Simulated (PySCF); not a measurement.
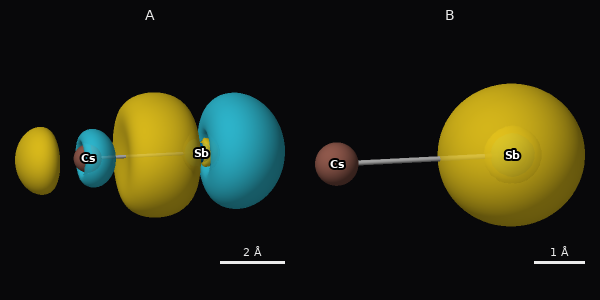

*CsSb (triplet). Two frontier β-spin orbitals, each drawn at the value that holds 80 % of its norm (yellow and cyan are the two phases), in no order; of a degenerate pair one member is drawn.*

Core potentials replace the inner electrons of Cs and Sb.

Method: PySCF, PBE0/def2-SVPD, non-relativistic Hamiltonian with scalar-relativistic core potentials where named, at a bond length of 3.672 Å.

Label each orbital by symmetry, say whether it is occupied, and order them by energy.

Orbital B: σ, occupied in this spin, −10.88 eV; almost wholly on Sb.
Orbital A: σ, occupied in this spin, −3.33 eV; mainly on Sb (70 %).
